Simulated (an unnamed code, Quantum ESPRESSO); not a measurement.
# Evanescent states of CsBr, caesium chloride type, lattice constant set to 4.205 Å, part 2 of 4

Aim: how fast states decay in the gap of CsBr, caesium chloride type, lattice constant set to 4.205 Å.

Quantum ESPRESSO 7.5; plane-wave DFT, PBE, GBRV ultrasoft pseudopotentials; cross-check by the unnamed code with PAW datasets.

So far. Step 2 (SCF with pw.x): The run needed 7 iterations to bring the estimated error under 1e-09 Ry.

The structure was built from a prototype and need not be the compound's stable phase.

### 3. Complex bands with pwcond.x

Level of this step: complex band structure by pwcond; plane-wave DFT, PBE, GBRV ultrasoft pseudopotentials (Quantum ESPRESSO).

ikind = 0 solves one period of the crystal for all kz, real and complex, at each energy and k across. ewind and epsproj trim the two-dimensional plane-wave basis; nz1 sets the subslabs.

Input file cbs.in:

```
&inputcond
  outdir = './out'
  prefixl = 'scf'
  band_file = 'cbs'
  ikind = 0
  ewind = 4.0
  epsproj = 1e-05
  nz1 = 7
  energy0 = 6.9
  denergy = -0.23
/
4
  0.00000000 0.00000000 1.00000000
  0.50000000 0.00000000 1.00000000
  0.50000000 0.50000000 1.00000000
  0.25000000 0.00000000 1.00000000
40
```

Launch:

```bash
OMP_NUM_THREADS=1 mpirun -n 2 pwcond.x -in cbs.in > cbs.out
```

Log:

```text
[banner, memory and clock lines left out]
Program PWCOND v.7.5 starts

          URL

     ./out/scf.save/

     IMPORTANT: XC functional enforced from input :
     Exchange-correlation= PBE
                           (   1   4   3   4   0   0   0)
     Any further DFT definition will be discarded
     Please, verify this is what you really want

     Reading collected, re-writing distributed wavefunctions

===== INPUT FILE containing the left lead =====

     GEOMETRY:

     lattice parameter (alat)  =       7.9463  a.u.
     the volume                =     501.7583 (a.u.)^3
     the cross section         =      63.1437 (a.u.)^2
     l of the unit cell        =       1.0000 (alat)
     number of atoms/cell      =            2
     number of atomic types    =            2

     crystal axes: (cart. coord. in units of alat)
               a(1) = (  1.0000  0.0000  0.0000 )
               a(2) = (  0.0000  1.0000  0.0000 )
               a(3) = (  0.0000  0.0000  1.0000 )

   Cartesian axes

     site n.     atom                  positions (alat units)
          1        Cs     tau(  1)=(  0.0000  0.0000  1.0000  )
          2        Br     tau(  2)=(  0.5000  0.5000  0.5000  )

     nr1s                      =           32
     nr2s                      =           32
     nr3s                      =           32
     nr1sx                     =           32
     nr2sx                     =           32
     nr3sx                     =           32
     nr1                       =           36
     nr2                       =           36
     nr3                       =           36
     nr1x                      =           36
     nr2x                      =           36
     nr3x                      =           36

 _______________________________
  Radii of nonlocal spheres:

     type       ibeta     ang. mom.          radius (alat units)
       Cs         1         0                    0.2915
       Cs         2         0                    0.2915
       Cs         3         1                    0.2915
       Cs         4         1                    0.2915
       Cs         5         2                    0.2915
       Cs         6         2                    0.2915
       Br         1         0                    0.2531
       Br         2         0                    0.2531
       Br         3         1                    0.2531
       Br         4         1                    0.2531
       Br         5         2                    0.2531
       Br         6         2                    0.2531
----- General information -----

----- Complex band structure calculation -----

     nrx                       =           32
     nry                       =           32
     nz1                       =            7

     energy0               =         6.9E+00
     denergy               =        -2.3E-01
     nenergy               =         40
     ecut2d                =         4.0E+01
     ewind                 =         4.0E+00
     epsproj               =         1.0E-05

     number of k_|| points=    4
                       cryst. coord.
        k(    1) = (   0.0000000   0.0000000), wk =   0.2500000
        k(    2) = (   0.5000000   0.0000000), wk =   0.2500000
        k(    3) = (   0.5000000   0.5000000), wk =   0.2500000
        k(    4) = (   0.2500000   0.0000000), wk =   0.2500000
----- Information about left lead -----

     nocros                   =           18
     noins                    =           18
     norb                     =           54
     norbf                    =           54
     nrz                      =           32

      iorb      type   ibeta   ang. mom.   m       position (alat)
        1        1       1        0        1   taunew(   1)=(  0.0000  0.0000  0.0000)
        2        1       2        0        1   taunew(   2)=(  0.0000  0.0000  0.0000)
        3        1       3        1        1   taunew(   3)=(  0.0000  0.0000  0.0000)
        4        1       3        1        2   taunew(   4)=(  0.0000  0.0000  0.0000)
        5        1       3        1        3   taunew(   5)=(  0.0000  0.0000  0.0000)
        6        1       4        1        1   taunew(   6)=(  0.0000  0.0000  0.0000)
        7        1       4        1        2   taunew(   7)=(  0.0000  0.0000  0.0000)
        8        1       4        1        3   taunew(   8)=(  0.0000  0.0000  0.0000)
        9        1       5        2        1   taunew(   9)=(  0.0000  0.0000  0.0000)
       10        1       5        2        2   taunew(  10)=(  0.0000  0.0000  0.0000)
       11        1       5        2        3   taunew(  11)=(  0.0000  0.0000  0.0000)
       12        1       5        2        4   taunew(  12)=(  0.0000  0.0000  0.0000)
       13        1       5        2        5   taunew(  13)=(  0.0000  0.0000  0.0000)
       14        1       6        2        1   taunew(  14)=(  0.0000  0.0000  0.0000)
       15        1       6        2        2   taunew(  15)=(  0.0000  0.0000  0.0000)
       16        1       6        2        3   taunew(  16)=(  0.0000  0.0000  0.0000)
       17        1       6        2        4   taunew(  17)=(  0.0000  0.0000  0.0000)
       18        1       6        2        5   taunew(  18)=(  0.0000  0.0000  0.0000)
       19        2       1        0        1   taunew(  19)=(  0.5000  0.5000  0.5000)
       20        2       2        0        1   taunew(  20)=(  0.5000  0.5000  0.5000)
       21        2       3        1        1   taunew(  21)=(  0.5000  0.5000  0.5000)
       22        2       3        1        2   taunew(  22)=(  0.5000  0.5000  0.5000)
       23        2       3        1        3   taunew(  23)=(  0.5000  0.5000  0.5000)
       24        2       4        1        1   taunew(  24)=(  0.5000  0.5000  0.5000)
       25        2       4        1        2   taunew(  25)=(  0.5000  0.5000  0.5000)
       26        2       4        1        3   taunew(  26)=(  0.5000  0.5000  0.5000)
       27        2       5        2        1   taunew(  27)=(  0.5000  0.5000  0.5000)
       28        2       5        2        2   taunew(  28)=(  0.5000  0.5000  0.5000)
       29        2       5        2        3   taunew(  29)=(  0.5000  0.5000  0.5000)
       30        2       5        2        4   taunew(  30)=(  0.5000  0.5000  0.5000)
       31        2       5        2        5   taunew(  31)=(  0.5000  0.5000  0.5000)
       32        2       6        2        1   taunew(  32)=(  0.5000  0.5000  0.5000)
       33        2       6        2        2   taunew(  33)=(  0.5000  0.5000  0.5000)
       34        2       6        2        3   taunew(  34)=(  0.5000  0.5000  0.5000)
       35        2       6        2        4   taunew(  35)=(  0.5000  0.5000  0.5000)
       36        2       6        2        5   taunew(  36)=(  0.5000  0.5000  0.5000)
       37        1       1        0        1   taunew(  37)=(  0.0000  0.0000  1.0000)
       38        1       2        0        1   taunew(  38)=(  0.0000  0.0000  1.0000)
       39        1       3        1        1   taunew(  39)=(  0.0000  0.0000  1.0000)
       40        1       3        1        2   taunew(  40)=(  0.0000  0.0000  1.0000)
       41        1       3        1        3   taunew(  41)=(  0.0000  0.0000  1.0000)
       42        1       4        1        1   taunew(  42)=(  0.0000  0.0000  1.0000)
       43        1       4        1        2   taunew(  43)=(  0.0000  0.0000  1.0000)
       44        1       4        1        3   taunew(  44)=(  0.0000  0.0000  1.0000)
       45        1       5        2        1   taunew(  45)=(  0.0000  0.0000  1.0000)
       46        1       5        2        2   taunew(  46)=(  0.0000  0.0000  1.0000)
       47        1       5        2        3   taunew(  47)=(  0.0000  0.0000  1.0000)
       48        1       5        2        4   taunew(  48)=(  0.0000  0.0000  1.0000)
       49        1       5        2        5   taunew(  49)=(  0.0000  0.0000  1.0000)
       50        1       6        2        1   taunew(  50)=(  0.0000  0.0000  1.0000)
       51        1       6        2        2   taunew(  51)=(  0.0000  0.0000  1.0000)
       52        1       6        2        3   taunew(  52)=(  0.0000  0.0000  1.0000)
       53        1       6        2        4   taunew(  53)=(  0.0000  0.0000  1.0000)
       54        1       6        2        5   taunew(  54)=(  0.0000  0.0000  1.0000)
    k slab    z(k)  z(k+1)     crossing(iorb=1,norb)
    1   0.0000 0.0312 0.0312   111111111111111111000000000000000000000000000000000000
    2   0.0312 0.0625 0.0312   111111111111111111000000000000000000000000000000000000
    3   0.0625 0.0938 0.0312   111111111111111111000000000000000000000000000000000000
    4   0.0938 0.1250 0.0312   111111111111111111000000000000000000000000000000000000
    5   0.1250 0.1562 0.0312   111111111111111111000000000000000000000000000000000000
    6   0.1562 0.1875 0.0312   111111111111111111000000000000000000000000000000000000
    7   0.1875 0.2188 0.0312   111111111111111111000000000000000000000000000000000000
    8   0.2188 0.2500 0.0312   111111111111111111111111111111111111000000000000000000
    9   0.2500 0.2812 0.0312   111111111111111111111111111111111111000000000000000000
   10   0.2812 0.3125 0.0312   111111111111111111111111111111111111000000000000000000
   11   0.3125 0.3438 0.0312   000000000000000000111111111111111111000000000000000000
   12   0.3438 0.3750 0.0312   000000000000000000111111111111111111000000000000000000
   13   0.3750 0.4062 0.0312   000000000000000000111111111111111111000000000000000000
   14   0.4062 0.4375 0.0312   000000000000000000111111111111111111000000000000000000
   15   0.4375 0.4688 0.0312   000000000000000000111111111111111111000000000000000000
   16   0.4688 0.5000 0.0312   000000000000000000111111111111111111000000000000000000
   17   0.5000 0.5312 0.0312   000000000000000000111111111111111111000000000000000000
   18   0.5312 0.5625 0.0312   000000000000000000111111111111111111000000000000000000
   19   0.5625 0.5938 0.0312   000000000000000000111111111111111111000000000000000000
   20   0.5938 0.6250 0.0312   000000000000000000111111111111111111000000000000000000
   21   0.6250 0.6562 0.0312   000000000000000000111111111111111111000000000000000000
   22   0.6562 0.6875 0.0312   000000000000000000111111111111111111000000000000000000
   23   0.6875 0.7188 0.0312   000000000000000000111111111111111111111111111111111111
   24   0.7188 0.7500 0.0312   000000000000000000111111111111111111111111111111111111
   25   0.7500 0.7812 0.0312   000000000000000000111111111111111111111111111111111111
   26   0.7812 0.8125 0.0312   000000000000000000000000000000000000111111111111111111
   27   0.8125 0.8438 0.0312   000000000000000000000000000000000000111111111111111111
   28   0.8438 0.8750 0.0312   000000000000000000000000000000000000111111111111111111
   29   0.8750 0.9062 0.0312   000000000000000000000000000000000000111111111111111111
   30   0.9062 0.9375 0.0312   000000000000000000000000000000000000111111111111111111
   31   0.9375 0.9688 0.0312   000000000000000000000000000000000000111111111111111111
   32   0.9688 1.0000 0.0312   000000000000000000000000000000000000111111111111111111
 ngper, shell number =          193          29
 ngper, n2d =          193         121
---  E-Ef =    6.9000000  k =    0.0000000   0.0000000
---  ie =          1  ik =          1
 Nchannels of the left tip =            2
 Right moving states:
   k1(2pi/a)   k2(2pi/a)   E-Ef (eV)
   0.3176869   0.0000000   6.9000000
   0.3444128   0.0000000   6.9000000
 Left moving states:
   k1(2pi/a)   k2(2pi/a)   E-Ef (eV)
  -0.3176870   0.0000000   6.9000000
  -0.3444127   0.0000000   6.9000000

---  E-Ef =    6.6700000  k =    0.0000000   0.0000000
---  ie =          2  ik =          1
 Nchannels of the left tip =            2
 Right moving states:
   k1(2pi/a)   k2(2pi/a)   E-Ef (eV)
   0.2953460   0.0000000   6.6700000
   0.3147937   0.0000000   6.6700000
 Left moving states:
   k1(2pi/a)   k2(2pi/a)   E-Ef (eV)
  -0.2953460   0.0000000   6.6700000
  -0.3147937   0.0000000   6.6700000
[... further energies and points left out ...]
---  E-Ef =   -1.8400000  k =    0.2500000   0.0000000
---  ie =         39  ik =          4
 Nchannels of the left tip =            0
 Right moving states:
   k1(2pi/a)   k2(2pi/a)   E-Ef (eV)
 Left moving states:
   k1(2pi/a)   k2(2pi/a)   E-Ef (eV)

---  E-Ef =   -2.0700000  k =    0.2500000   0.0000000
---  ie =         40  ik =          4
 Nchannels of the left tip =            0
 Right moving states:
   k1(2pi/a)   k2(2pi/a)   E-Ef (eV)
 Left moving states:
   k1(2pi/a)   k2(2pi/a)   E-Ef (eV)

Note: The following floating-point exceptions are signalling: IEEE_UNDERFLOW_FLAG
Note: The following floating-point exceptions are signalling: IEEE_UNDERFLOW_FLAG
```

This step gave:

```
peak of the smallest κ at the zone centre : 0.314 Å⁻¹
energy of the peak at the zone centre     : 2.07 eV
peak of the smallest κ at (1/2, 0)        : 0.52 Å⁻¹
peak of the smallest κ at (1/2, 1/2)      : 0.346 Å⁻¹
peak of the smallest κ at (1/4, 0)        : 0.435 Å⁻¹
```

K across = (0, 0) in the cell's reciprocal vectors; values within 0.0025 1/Å of each other count once, columns are sorted by size at each energy, a dash where no further value was kept. The Im kz of the slowest decaying states by energy, zero at the highest filled level of the SCF mesh:

```tsv
energy (eV)	decay 1 (Å⁻¹)	decay 2 (Å⁻¹)	decay 3 (Å⁻¹)
-2.07	0.336	0.611	0.745
-1.61	0.172	0.605	0.695
-0.92	0.565	0.592	1.29
-0.46	0.364	0.58	1.24
0.00	0.016	0.023	0.565
0.46	0.206	0.547	0.554
1.15	0.284	0.514	0.894
1.61	0.306	0.489	0.915
2.07	0.314	0.459	0.912
2.76	0.306	0.407	0.795
3.22	0.286	0.364	0.706
3.68	0.254	0.312	0.602
4.37	0.165	0.204	0.391
4.83	0.042	0.082	0.806
5.29	0.774	1.15	1.16
5.75	0.739	1.09	1.11
6.44	0.187	0.678	0.983
6.90	0.207	0.63	0.906
```

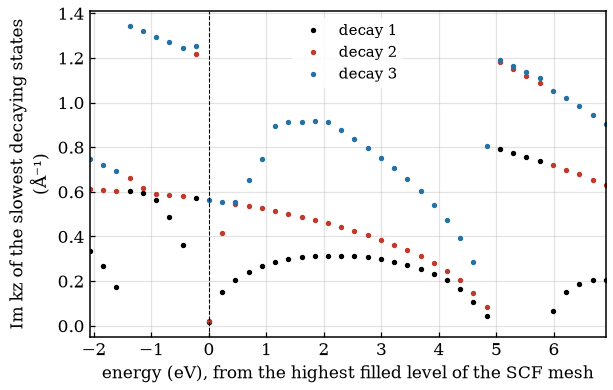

Im kz of the slowest decaying states against energy.

K across = (0, 0) in the cell's reciprocal vectors. Re kz of states that move upwards against energy, zero at the highest filled level of the SCF mesh:

```tsv
energy (eV)	channel 1 (Å⁻¹)	channel 2 (Å⁻¹)	channel 3 (Å⁻¹)
-2.07	-	-	-
-1.38	-0.621	-	-
-0.69	-0.326	-	-
0.00	-	-	-
0.69	-	-	-
1.38	-	-	-
2.07	-	-	-
2.76	-	-	-
3.45	-	-	-
4.14	-	-	-
4.83	0.0797	-	-
5.52	0.251	0.264	0.491
6.21	0.373	0.388	-
6.90	0.475	0.515	-
```

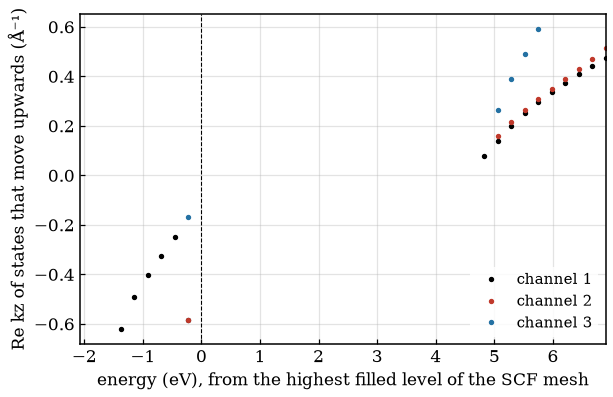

Re kz of states that move upwards, plotted against energy.

K across = (1/2, 0) in the cell's reciprocal vectors; values within 0.0025 1/Å of each other count once, columns are sorted by size at each energy, a dash where no further value was kept. The Im kz of the slowest decaying states by energy, zero at the highest filled level of the SCF mesh:

```tsv
energy (eV)	decay 1 (Å⁻¹)	decay 2 (Å⁻¹)	decay 3 (Å⁻¹)
-2.07	0.326	0.735	0.98
-1.38	0.645	0.825	0.939
-0.69	0.315	0.57	0.575
0.00	0.174	0.305	0.366
0.69	0.453	0.476	0.573
1.38	0.502	0.52	0.657
2.07	0.519	0.528	0.614
2.76	0.51	0.519	0.562
3.45	0.466	0.505	0.508
4.14	0.394	0.44	0.488
4.83	0.269	0.322	0.36
5.52	0.06	0.242	0.42
6.21	0.108	0.37	0.403
6.90	0.168	0.249	0.303
```

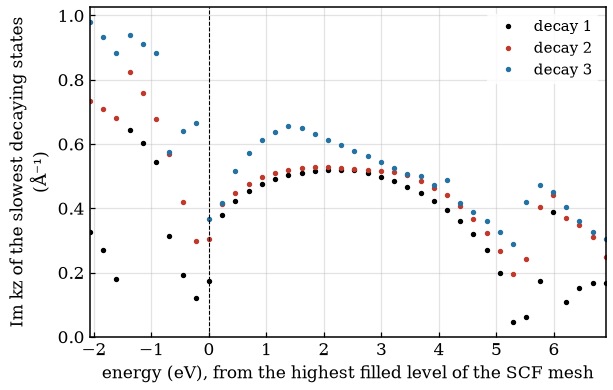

Im kz of the slowest decaying states against energy.

K across = (1/2, 1/2) in the cell's reciprocal vectors; values within 0.0025 1/Å of each other count once, columns are sorted by size at each energy, a dash where no further value was kept. Table of Im kz of the slowest decaying states by energy, zero at the highest filled level of the SCF mesh:

```tsv
energy (eV)	decay 1 (Å⁻¹)	decay 2 (Å⁻¹)	decay 3 (Å⁻¹)
-2.07	0.386	0.426	0.582
-0.92	0.575	1.51	2.00
0.00	0.068	0.373	0.555
0.92	0.289	0.519	0.525
2.07	0.344	0.47	0.602
2.99	0.339	0.409	0.635
3.91	0.3	0.326	0.65
5.06	0.14	0.181	0.647
5.98	0.6	0.676	1.40
```

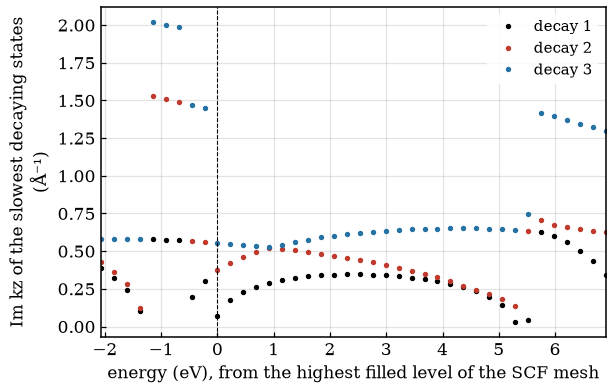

Im kz of the slowest decaying states, plotted against energy.

K across = (1/4, 0) in the cell's reciprocal vectors; values within 0.0025 1/Å of each other count once, columns are sorted by size at each energy, a dash where no further value was kept. Im kz of the slowest decaying states against energy, zero at the highest filled level of the SCF mesh:

```tsv
energy (eV)	decay 1 (Å⁻¹)	decay 2 (Å⁻¹)	decay 3 (Å⁻¹)
-2.07	0.52	0.616	0.863
-1.61	0.484	0.537	0.834
-0.92	0.295	0.46	0.758
-0.46	0.03	0.337	0.647
0.00	0.191	0.53	0.624
0.46	0.336	0.615	0.772
1.15	0.409	0.679	0.7
1.61	0.429	0.646	0.693
2.07	0.435	0.603	0.693
2.76	0.425	0.55	0.674
3.22	0.404	0.518	0.651
3.68	0.371	0.488	0.62
4.37	0.296	0.442	0.558
4.83	0.215	0.405	0.502
5.29	0.356	0.426	0.583
5.75	0.28	0.285	0.413
6.44	0.147	0.264	0.483
6.90	0.295	0.306	0.405
```

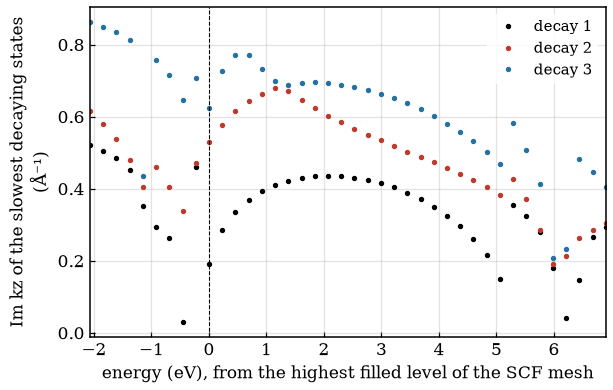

Im kz of the slowest decaying states, plotted against energy.

[end of part 2 of 4]

[Logs are printed without paths, hosts, clocks, repeated set-up lines and the standing remarks that a program may print on its own settings, such as how far it seeks lower states.]

[Hosts, paths, dates, database ids (printed as entryN), source tags and the programs' standing remarks are cut or masked in the printed files.]

[Maps of the electrostatic potential energy from the unnamed code leave out the sawtooth potential of an applied field or a dipole correction, so their vacuum need not be flat; planar profiles and work functions include it.]
